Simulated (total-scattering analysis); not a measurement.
# Disordered B₂O₃: G(r) peak by peak

The sample is disordered B₂O₃ at 1500 K, 70 atoms in a periodic box. The method: ab initio molecular dynamics, DFT, PBE, plane waves, PAW, Langevin thermostat, no spin, fixed volume, run in the unnamed code. The density is 1.55 g/cm³, the mean pressure −2.3 GPa. All curves are averages over 0.7 ps. Such a short run of a small cell gives bond lengths well, but not slow rearrangements or the number of rare bonds. It starts from the last frame of a classical run.

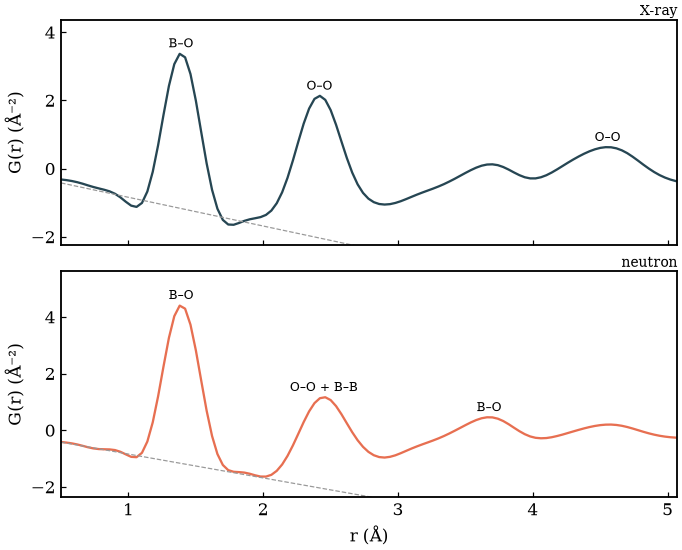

In the X-ray curve the peak at 1.39 Å comes mainly from B–O pairs, that at 2.42 Å from O–O pairs and that at 4.55 Å from O–O pairs. In the neutron curve the peak at 1.39 Å comes mainly from B–O pairs, that at 2.45 Å from O–O and B–B pairs together and that at 3.68 Å from B–O pairs. X-rays bring out O–O (50 % of their weight at Q = 0, 32 % for neutrons), neutrons B–B (19 % against 9 %). For neutrons the sample is taken to hold ¹¹B alone, not the natural mixture. The dashed line is −4πρ₀r, with 0.0670 atoms per Å³; G(r) runs along it at small r, where there are no pairs. The curves include the broadening of a measurement up to Q = 20 Å⁻¹ with a Lorch window.

Unless a measurement is named, the values are calculated.

Measured cost: 62 min on 4 threads of Arm Neoverse V2, shared host (unnamed code, dynamics of 900 steps, PBE, B2O3, 70 atoms, k-mesh 1×1×1, cutoff 420 eV).
